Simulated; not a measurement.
# 5-layer 2H-WTe2 (2H stacking) in a perpendicular field

Wanted: the out-of-plane response of the 5-layer 2H-WTe2 (2H stacking). A positive field points along +c.

Program: an electronic-structure code. Level of theory: plane-wave DFT, PBE-D3(BJ), built-in PAW. Results are calculated unless marked as measured.

## Step 1: The structure

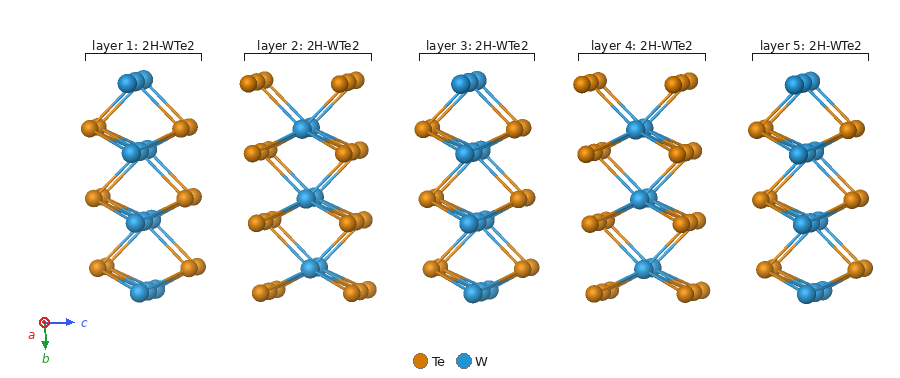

The cell as given, from the side, with the c axis across the page (tellurium orange, tungsten blue). 2×3×1 cells are drawn. Bonds to atoms that aren't drawn are left out. Some periodic images of atoms are drawn too.

The cell holds 15 atoms: 10 Te and 5 W. Its edges and angles: a = 3.550 Å, b = 3.550 Å, c = 97.218 Å, α = 90.0°, β = 90.0°, γ = 120.0°. Regions: layer 1: 2H-WTe2, 3 atoms (2 Te and 1 W); layer 2: 2H-WTe2, 3 atoms (2 Te and 1 W); layer 3: 2H-WTe2, 3 atoms (2 Te and 1 W); layer 4: 2H-WTe2, 3 atoms (2 Te and 1 W); layer 5: 2H-WTe2, 3 atoms (2 Te and 1 W). Vacuum lies along c.

## Step 2: Relaxation

The starting cell is a guess, so the in-plane lattice and the atoms are relaxed first, with the slab cut off from its images along the normal.

File input.yaml:

```yaml
crystal:
  lattice:
    - [3.55, 0.0, 0.0]
    - [-1.775, 3.0743901834, 0.0]
    - [0.0, 0.0, 97.2181592161]
  atoms:
    - { symbol: Te, position: [0.3333333333, 0.6666666667, 0.3296709201] }
    - { symbol: W, position: [0.0, 0.0, 0.3501590258] }
    - { symbol: Te, position: [0.3333333333, 0.6666666667, 0.3706471315] }
    - { symbol: Te, position: [0.0, 0.0, 0.4045914072] }
    - { symbol: W, position: [0.3333333333, 0.6666666667, 0.4250795129] }
    - { symbol: Te, position: [0.0, 0.0, 0.4455676186] }
    - { symbol: Te, position: [0.3333333333, 0.6666666667, 0.4795118943] }
    - { symbol: W, position: [0.0, 0.0, 0.5] }
    - { symbol: Te, position: [0.3333333333, 0.6666666667, 0.5204881057] }
    - { symbol: Te, position: [0.0, 0.0, 0.5544323814] }
    - { symbol: W, position: [0.3333333333, 0.6666666667, 0.5749204871] }
    - { symbol: Te, position: [0.0, 0.0, 0.5954085928] }
    - { symbol: Te, position: [0.3333333333, 0.6666666667, 0.6293528685] }
    - { symbol: W, position: [0.0, 0.0, 0.6498409742] }
    - { symbol: Te, position: [0.3333333333, 0.6666666667, 0.6703290799] }
  periodic: [true, true, false]
kpoints:
  mp_grid: { grid: [12, 12, 1] }
hamiltonian:
  xc: pbe
  dispersion: d3bj
scf:
  occupations: { method: fermi_dirac, width: 0.05 }
  convergence: { dr2_threshold: 1.0e-09 }
relax:
  f_tol: 0.004
  max_steps: 90
  cell: {}
output:
  write_potential: true
  write_density: true
  volumetric_format: npy
```

Started as:

```console
$ dft run input.yaml --threads 4 --pin off --max-ram 16384MiB --backend cpu --events-out ev --progress --plain --runs-dir out
```

Numbers of over 12 decimals in the logs are rounded to 6 here.

The log of the run:

```text
Warning: relax.cell: scf.convergence.dr2_threshold = 1e-9 eV is looser than the 8.06809187999e-11 eV advised for a relaxation that steers and ends on the stress (1e-10 eV for each atom of the cell: 15, times the square of relax.cell.stress_2d_tol = 0.05 N/m over 43.1 Å (the atoms' height at the walk's start and 5 Å past either face), 1.160e-2 GPa, over a crystal's default 0.05). What an SCF threshold leaves in a stress goes as its square root, and in the free energy as the threshold itself, and one threshold admits the most on a small cell: [figures from the program's tests cut] Set scf.convergence.dr2_threshold to 8.06809187999e-11 eV or tighter. [rest of the remark cut]
Engine: dft, aarch64-unknown-linux-gnu
Pseudopotentials: kind: paw
Pseudopotential: Te, paw, valence charge 16, recommended cutoff 420 eV (normal), Te.paw
Pseudopotential: W, paw, valence charge 14, recommended cutoff 420 eV (normal), W.paw
Functional definition: PBE
  parameter kappa = 0.804
  parameter beta = 0.066725
  exchange = pbe_x(kappa = kappa, mu = beta*pi^2/3)
  correlation = pbe_c(beta = beta)
Crystal: 15 atoms, lattice volume = 1061.047 Å³
Basis set: ecut = 420 eV, 20479 PW (Γ), exchange–correlation on 48×48×1350 points (8 copies of the dense FFT grid, shifted against one another)
Bands: 138, of which v1, the nominal top of the filled ones, is band 115 counted from 1 (114 counted from 0)
Symmetry: 12 space group operations
Space group: P-6m2 (ITA 187), of the structure as read, at distance tolerance 1.0e-4 Å
k-points: 19 of 144 (time reversal used)
Non-local potential: Te, projectors of the file, l = 0: 2, l = 1: 2, l = 2: 2, l = 3: 2
Non-local potential: W, projectors of the file, l = 0: 3, l = 1: 2, l = 2: 2, l = 3: 1
PAW form: soft (Blöchl's): semilocal exchange-correlation on the pseudo side does not see the compensation charge
PAW one-centre angular grid: Te, 590 points (default); XC on 64 Gauss nodes
PAW one-centre angular grid: W, 590 points (default); XC on 64 Gauss nodes
Initial density: superposition of atomic densities (neutral atoms: chi_scale 0, normalization atom), corrected by the library's trained network
Initial wavefunctions: pseudopotential atomic-orbital guess
Functional: x = pbe(κ = 0.804, μ = 0.219515), c = pbe(β = 0.066725)
SCF iter   1: F=—  HF=-121729.862789 eV  |F-HF|=—  |Δ(HF+E_count)|=         —  Δρ=2.60e-3  dr2=1.43e-1  ethr=1.77e-3  ⟨swp⟩=12.0  Hψ=14815  notcnv=0  defer=20
preconditioner: auto → Resta (q_TF=auto, 2.115 Å⁻¹)  ε∞=3.5  [insulator: Δε(μ)=0.547 eV  Ē_g=6.881 eV  σ=0.050 eV  W_gap=0.99  n_scr=166 (ndim 8)  ℏωp=10.8 eV  f_vac=0.620  D(μ)=0.02/eV (n_scr^D=0)  ε∞_Penn≈3.5  vacuum switching on, ρ_ref=3.4e-3 e/Å³]
SCF iter   2: F=—  HF=-121729.877912 eV  |F-HF|=—  |Δ(HF+E_count)|=   1.51e-2  Δρ=1.67e-3  dr2=2.32e-1  ethr=6.24e-5  ⟨swp⟩=3.4  Hψ=5080  notcnv=0  defer=169
preconditioner: auto → LDOS  [insulator: Δε(μ)=0.488 eV  Ē_g=6.888 eV  σ=0.050 eV  W_gap=0.98  n_scr=166 (ndim 8)  ℏωp=10.8 eV  f_vac=0.620  D(μ)=0.03/eV (n_scr^D=2)  ε∞_Penn≈3.5  β→1.0]
SCF iter   3: F=—  HF=-121729.900101 eV  |F-HF|=—  |Δ(HF+E_count)|=   2.22e-2  Δρ=1.26e-3  dr2=2.77e-1  ethr=6.24e-5  ⟨swp⟩=3.4  Hψ=5595  notcnv=0  defer=171
SCF iter   4: F=—  HF=-121729.880328 eV  |F-HF|=—  |Δ(HF+E_count)|=   1.98e-2  Δρ=9.96e-4  dr2=4.78e-2  ethr=6.24e-5  ⟨swp⟩=3.2  Hψ=4169  notcnv=0  defer=170
SCF iter   5: F=—  HF=-121729.875119 eV  |F-HF|=—  |Δ(HF+E_count)|=   5.21e-3  Δρ=1.90e-4  dr2=1.12e-3  ethr=2.08e-5  ⟨swp⟩=3.0  Hψ=3752  notcnv=0  defer=170
SCF iter   6: F=—  HF=-121729.874812 eV  |F-HF|=—  |Δ(HF+E_count)|=   3.07e-4  Δρ=6.30e-5  dr2=6.38e-4  ethr=4.85e-7  ⟨swp⟩=3.7  Hψ=4816  notcnv=0  defer=170
SCF iter   7: F=—  HF=-121729.874807 eV  |F-HF|=—  |Δ(HF+E_count)|=   5.43e-6  Δρ=5.58e-5  dr2=4.37e-4  ethr=2.77e-7  ⟨swp⟩=2.7  Hψ=3440  notcnv=0  defer=170
SCF iter   8: F=—  HF=-121729.874776 eV  |F-HF|=—  |Δ(HF+E_count)|=   3.02e-5  Δρ=1.57e-5  dr2=2.79e-5  ethr=1.90e-7  ⟨swp⟩=2.8  Hψ=3384  notcnv=0  defer=170
SCF iter   9: F=—  HF=-121729.874803 eV  |F-HF|=—  |Δ(HF+E_count)|=   2.68e-5  Δρ=1.30e-5  dr2=9.34e-6  ethr=1.21e-8  ⟨swp⟩=2.9  Hψ=3924  notcnv=0  defer=170
SCF iter  10: F=—  HF=-121729.875196 eV  |F-HF|=—  |Δ(HF+E_count)|=   3.93e-4  Δρ=5.83e-6  dr2=7.87e-7  ethr=4.06e-9  ⟨swp⟩=2.8  Hψ=3385  notcnv=0  defer=170
SCF iter  11: F=—  HF=-121729.875196 eV  |F-HF|=—  |Δ(HF+E_count)|=   2.18e-8  Δρ=2.97e-6  dr2=1.35e-7  ethr=3.42e-10  ⟨swp⟩=3.1  Hψ=3988  notcnv=0  defer=170
SCF iter  12: F=—  HF=-121729.875197 eV  |F-HF|=—  |Δ(HF+E_count)|=   4.42e-8  Δρ=1.66e-6  dr2=7.43e-8  ethr=5.86e-11  ⟨swp⟩=3.0  Hψ=3956  notcnv=0  defer=170
SCF iter  13: F=—  HF=-121729.875197 eV  |F-HF|=—  |Δ(HF+E_count)|=   2.66e-8  Δρ=1.01e-6  dr2=7.70e-9  ethr=3.23e-11  ⟨swp⟩=2.8  Hψ=3313  notcnv=0  defer=170
SCF iter  14: F=—  HF=-121729.875197 eV  |F-HF|=—  |Δ(HF+E_count)|=   3.65e-8  Δρ=3.82e-7  dr2=2.44e-9  ethr=3.35e-12  ⟨swp⟩=3.2  Hψ=4307  notcnv=0  defer=170
SCF iter  15: F=-121729.875197 eV  HF=-121729.875197 eV  |F-HF|=1.37e-9  |Δ(HF+E_count)|=   1.89e-8  Δρ=8.99e-8  dr2=1.30e-10  ethr=1.00e-12  ⟨swp⟩=11.2  Hψ=17174  notcnv=0
SCF 1 converged in 15 iterations: F = -121729.875197 eV  dr2 = 1.30e-10
  greatest PAW one-centre occupation: 1.000 electrons in one spin orbital (limit 2), on the W atom at site 13 (counted from 0), in its partial waves of l = 0
relax step   1: F+E_penalty+E_count = -121729.87519660 eV  Δ(F+E_penalty+E_count) = +0.000e0 eV  max|allowed force component| = 2.107e0 eV/Å  Δτ_max = 0.0000 Å  P = -28.317 N/m  Ω = 1061.047 Å³  fix = [c, alpha, beta]  reactions: c -0.000 N/m  (15 SCF iters, accepted)
Crystal: 15 atoms, lattice volume = 1030.096 Å³
Basis set: ecut = 420 eV, 20071 PW (Γ), exchange–correlation on 48×48×1350 points (8 copies of the dense FFT grid, shifted against one another)
Initial density: handed on by an earlier stage of this run
Initial wavefunctions: those handed on with the density
iter 1 solved again at ethr=8.82e-4 eV; its pass at ethr=3.10e-3 eV (dr2=2.03e0 eV) is discarded
SCF iter   1: F=—  HF=-121732.158854 eV  |F-HF|=—  |Δ(HF+E_count)|=         —  Δρ=9.29e-3  dr2=2.05e0  ethr=8.82e-4  ⟨swp⟩=3.0  Hψ=16596  notcnv=0
preconditioner: auto → Resta (q_TF=auto, 2.125 Å⁻¹)  ε∞=3.1  [insulator: Δε(μ)=1.010 eV  Ē_g=7.495 eV  σ=0.050 eV  W_gap=1.00  n_scr=154 (ndim 8)  ℏωp=11.0 eV  f_vac=0.625  D(μ)=0.00/eV (n_scr^D=0)  ε∞_Penn≈3.1  vacuum switching on, ρ_ref=4.1e-3 e/Å³]
SCF iter   2: F=—  HF=-121732.026438 eV  |F-HF|=—  |Δ(HF+E_count)|=   1.32e-1  Δρ=5.89e-3  dr2=1.23e0  ethr=8.82e-4  ⟨swp⟩=5.1  Hψ=4901  notcnv=0  defer=5
[...]
Initial wavefunctions: pseudopotential atomic-orbital guess (no wavefunctions were taken with the density)
iter 1 solved again at ethr=4.52e-7 eV; its pass at ethr=3.10e-3 eV (dr2=1.04e-3 eV) is discarded
SCF iter   1: F=—  HF=-121732.083932 eV  |F-HF|=—  |Δ(HF+E_count)|=         —  Δρ=2.50e-5  dr2=9.02e-7  ethr=4.52e-7  ⟨swp⟩=6.3  Hψ=27148  notcnv=0
eigensolver tolerance schedule: the retry pair's looser diagonalisation over-reported the residual by 1150.77 of it (diagonalisation noise at 0.20 of the residual, at the tolerance the schedule requests for it); recorded, not acted on — ethr = c·dr2/N_el stays at c = 1.0e-1
SCF iter   2: F=—  HF=-121732.084332 eV  |F-HF|=—  |Δ(HF+E_count)|=   4.00e-4  Δρ=1.25e-5  dr2=2.36e-7  ethr=3.92e-10  ⟨swp⟩=5.2  Hψ=8610  notcnv=0
SCF iter   3: F=—  HF=-121732.084333 eV  |F-HF|=—  |Δ(HF+E_count)|=   2.81e-7  Δρ=2.66e-6  dr2=1.75e-7  ethr=1.03e-10  ⟨swp⟩=3.0  Hψ=5435  notcnv=0
SCF iter   4: F=—  HF=-121732.084333 eV  |F-HF|=—  |Δ(HF+E_count)|=   8.79e-9  Δρ=1.38e-6  dr2=3.30e-8  ethr=7.62e-11  ⟨swp⟩=3.0  Hψ=4085  notcnv=0
SCF iter   5: F=—  HF=-121732.084333 eV  |F-HF|=—  |Δ(HF+E_count)|=   4.29e-9  Δρ=5.20e-7  dr2=1.42e-8  ethr=1.43e-11  ⟨swp⟩=3.2  Hψ=4072  notcnv=0
SCF iter   6: F=-121732.084333 eV  HF=-121732.084333 eV  |F-HF|=2.91e-11  |Δ(HF+E_count)|=   4.85e-9  Δρ=1.65e-7  dr2=2.78e-10  ethr=1.00e-12  ⟨swp⟩=17.7  Hψ=24945  notcnv=0
SCF 12 converged in 6 iterations: F = -121732.084333 eV  dr2 = 2.78e-10
relax step  12: F+E_penalty+E_count = -121732.08433264 eV  Δ(F+E_penalty+E_count) = +2.238e-3 eV  max|allowed force component| = 2.169e-3 eV/Å  Δτ_max = 0.0000 Å  P = -0.008 N/m  Ω = 1032.506 Å³  fix = [c, alpha, beta]  reactions: c -0.000 N/m  stress off target by 7.80e-3 N/m on what of the cell is left free  SCF on the basis re-selected at this cell (its energy is not comparable with the rows above)  (6 SCF iters)
basis re-selected at this cell: Δ(F+E_penalty+E_count) = +2.238e-3 eV, ΔP = +0.008 N/m vs the last step (what re-selecting the basis moved, of the pressure what is left beyond the Pulay correction that the steps carried, after the strain that the cell walked since its last selection, with what the two solves' SCF thresholds leave and, on support functions, any second-order correction that the steps lacked; it is no m [...]
WARN: The output density's exchange-correlation potential varies sharply where the density is thin. Do not read a vacuum level from v_tot or v_xc, or from such a field of the output density. On a cell that repeats whose density bears no net charge and no dipole along the vacuum's axis use v_es (v_loc + v_h of the components); under efield.dipole_correction with no amplitude use v_es + v_field, which holds any externa [...]
dispersion: the relaxed geometry stands within reach of a switch of an atom's C6, across which e_disp changes (each atom's share, over what another start of this relaxation can change, counted as every distance, over a cell that relax.cell.fix or crystal.periodic holds in part: site 1 (W), some 0.14 eV, crossed with farther neighbours; site 4 (W), some 0.16 eV, crossed with farther neighbours; site 7 (W), some 0.16 eV, crossed with farther neighbours; site 10 (W), some 0.16 eV, crossed with farther neighbours; and 1 more; some 0.77 eV in sum): a start on the other side of the switch can end at another minimum, lower or higher, and the walk did not compare the two: [rest of the remark cut]
SCF converged after 6 iterations
Free energy (F): -121732.084333 eV
Harris-Foulkes:  -121732.084333 eV  (|F-HF|=2.91e-11)
Internal energy: -121732.084305 eV  (E = F + TS)
E sigma→0 (E₀):  -121732.084319 eV
Entropy (-TS):   -0.000027 eV (-0.002 meV/atom)
Fermi energy:    -4.125330 eV
--- Per-component energies (eV) ---
  E_band       = -7031.599076
  E_kinetic    = 4070.546375
  E_local      = -5848799.715641  (includes V_loc(G=0)·N_el)
  E_nonlocal   = -3091.384795
  E_hartree    = 2923732.539987
  E_xc         = -2581.872548
  E_vxc        = -2241.853046  (∫ρ·V_xc dr)
  E_paw        = -89442.407111  (= ΣΔE_a)
  E_vpaw       = -4434.283537  (= ΣTr[D̂ρ^β])
  E_aug_tail   = -0.002007  (compensation charges beyond the density's cutoff)
  E_ewald      = 2894387.934599
  E_disp       = -7.723164  (pairwise vdW)
  E_smearing   = -0.000027  (= −TS)
  E_closure    = -0.000000  (closes the sum)
  Σ components = -121732.084333   (vs F -121732.084333, Δ=0.00e0)
--- Forces (eV/Å), atoms counted from 1 ---
  atom   1  Te    -0.00000000    -0.00000000     0.00134494
  atom   2  W     -0.00000000     0.00000000    -0.00022368
  atom   3  Te     0.00000000    -0.00000000    -0.00107765
  atom   4  Te     0.00000000     0.00000000     0.00016684
  atom   5  W     -0.00000000    -0.00000000    -0.00005177
  atom   6  Te     0.00000000     0.00000000     0.00028617
  atom   7  Te     0.00000000    -0.00000000    -0.00216854
  atom   8  W      0.00000000     0.00000000    -0.00000000
  atom   9  Te     0.00000000    -0.00000000     0.00216854
  atom  10  Te     0.00000000     0.00000000    -0.00028617
  atom  11  W     -0.00000000    -0.00000000     0.00005177
  atom  12  Te     0.00000000     0.00000000    -0.00016684
  atom  13  Te     0.00000000    -0.00000000     0.00107765
  atom  14  W     -0.00000000     0.00000000     0.00022368
  atom  15  Te    -0.00000000    -0.00000000    -0.00134494
  max |Σ_I F_I| component: 8.33e-17 eV/Å
--- 2D stress c σ (N/m, compression-positive) ---
       -0.007799      -0.000000       0.000000
       -0.000000      -0.007799       0.000000
        0.000000       0.000000      -0.000000
  P = ½ c Tr σ = -0.0078 N/m
--- Band table (eV; the first three rows and the last of 19) ---
  k-point 0: bands = [... 111 lower, -4.7970, -4.6587, -4.5744, -4.5330, -1.5679, -1.5679, -1.5518, -1.5518, ... 19 higher]
  k-point 1: bands = [... 111 lower, -4.7196, -4.6824, -4.6584, -4.6473, -1.8795, -1.8726, -1.8570, -1.8328, ... 19 higher]
  k-point 2: bands = [... 111 lower, -5.0417, -5.0313, -5.0135, -4.9892, -2.6684, -2.6138, -2.5119, -2.4120, ... 19 higher]
  k-point 18: bands = [... 111 lower, -4.7913, -4.7010, -4.5998, -4.5229, -3.4327, -3.4319, -3.4318, -3.4200, ... 19 higher]
  the weakly bound empty levels are not read free of the cell's end (no_gap_told)
--- Relaxed structure (11 steps of the walk, 10 accepted, 1 SCFs on fresh bases) ---
  F+E_penalty+E_count = -121732.08433264 eV   max|allowed force component| = 2.169e-3 eV/Å   (the final SCF, on the basis selected at the relaxed cell)
  cell:  # Å, volume = 1032.5061 Å³
    - [3.501929, -2.6684972432984385e-18, 0]
    - [-1.750964, 3.032759, 0]
    - [0, 0, 97.2181592161]
  atoms:
    - { symbol: Te, position: [0.333333, 0.666667, 0.339920] }
    - { symbol: W, position: [-4.326167257495962e-18, -2.0395208157718868e-17, 0.358696] }
    - { symbol: Te, position: [0.333333, 0.666667, 0.377489] }
    - { symbol: Te, position: [-3.037197411223982e-18, -2.0395208157718865e-17, 0.410585] }
    - { symbol: W, position: [0.333333, 0.666667, 0.429355] }
    - { symbol: Te, position: [-1.2961698652419362e-18, -2.0395208157718865e-17, 0.448126] }
    - { symbol: Te, position: [0.333333, 0.666667, 0.481232] }
    - { symbol: W, position: [0, -2.0395208157718865e-17, 0.500000] }
    - { symbol: Te, position: [0.333333, 0.666667, 0.518768] }
    - { symbol: Te, position: [1.2961698652419408e-18, -2.0395208157718865e-17, 0.551874] }
    - { symbol: W, position: [0.333333, 0.666667, 0.570645] }
    - { symbol: Te, position: [3.0371974112239695e-18, -2.0395208157718862e-17, 0.589415] }
    - { symbol: Te, position: [0.333333, 0.666667, 0.622511] }
    - { symbol: W, position: [4.3261672574959816e-18, -2.0395208157718868e-17, 0.641304] }
    - { symbol: Te, position: [0.333333, 0.666667, 0.660080] }
```

The job ended after 30 min (4 threads of Arm Neoverse V1, shared host; peak memory 3.9 GiB; 2 h of CPU time).

Relaxation path:

```
step  energy less that of the first step (eV)  largest force component (eV/Å)  volume (Å³)
   1                                   0.0000                          2.1071      1061.05
   2                                  -1.9845                          0.4730      1030.10
   3                                  -2.0906                          0.1584      1022.91
   4                                  -2.1460                          0.0675      1025.98
   5                                  -2.1851                          0.0234      1029.74
   6                                  -2.2078                          0.0218      1029.95
   7                                  -2.2065                          0.0588      1033.04
   8                                  -2.2106                          0.0154      1032.74
   9                                  -2.2111                          0.0154      1031.93
  10                                  -2.2114                          0.0034      1032.50
  11                                  -2.2114                          0.0021      1032.51
 12*                                  -2.2091                          0.0022      1032.51
```

Relaxation steps marked * repeat the geometry before them on a plane-wave basis chosen anew for their cell, so energy and pressure can jump there. Relaxation step 7 was tried and not accepted.

Forces are held to the 12 operations that the run works with; a distortion that breaks them can't arise in this run.

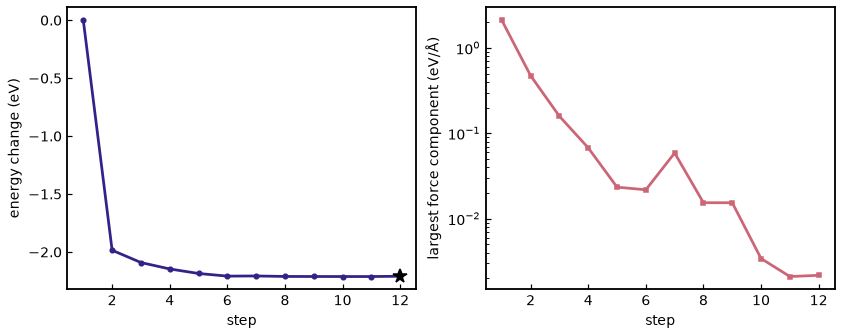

Energy and largest force along the relaxation. Stars mark steps on a basis chosen anew.

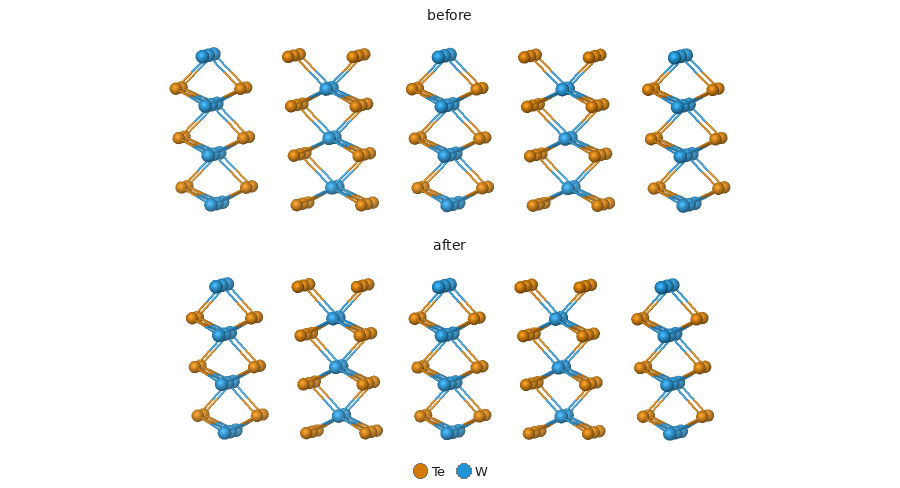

The structure before and after the relaxation, drawn at the same scale. Bonds to atoms that aren't drawn are left out.

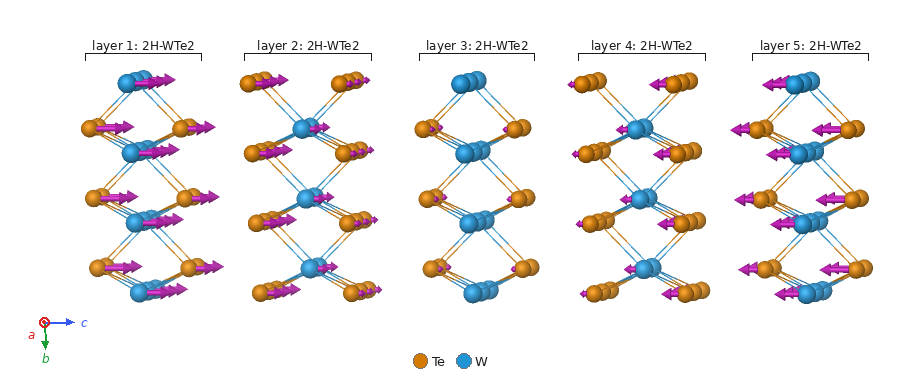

Displacements in the relaxation, exaggerated, measured against the changing cell; the longest in the cell stands for 1.00 Å. Bonds to atoms that aren't drawn are left out. 2×3×1 cells are drawn. Some periodic images of atoms are drawn too.

```
cell as run  before  after  change
      a (Å)   3.550  3.502  -1.4 %
      b (Å)   3.550  3.502  -1.4 %
```

The atoms that moved most (Å, along periodic axes as changes of fractional coordinates times the final cell, across vacuum about the mean position):

```
atom     dx     dy      dz  length
Te15  0.000  0.000  -0.996   0.996
 Te1  0.000  0.000   0.996   0.996
 W14  0.000  0.000  -0.830   0.830
  W2  0.000  0.000   0.830   0.830
 Te3  0.000  0.000   0.665   0.665
Te13  0.000  0.000  -0.665   0.665
Te12  0.000  0.000  -0.583   0.583
 Te4  0.000  0.000   0.583   0.583
```

The lattice constant a goes from 3.550 to 3.502 Å.

(Continued in part 2 of 3.)

[Logs are printed without paths, hosts, clocks, repeated set-up lines and the standing remarks that a program may print on its own settings, such as how far it seeks lower states.]

[Hosts, paths, dates, database ids (printed as entryN), source tags and the programs' standing remarks are cut or masked in the printed files.]

[Maps of the electrostatic potential energy from the program leave out the sawtooth potential of an applied field or a dipole correction, so their vacuum need not be flat; planar profiles and work functions include it.]
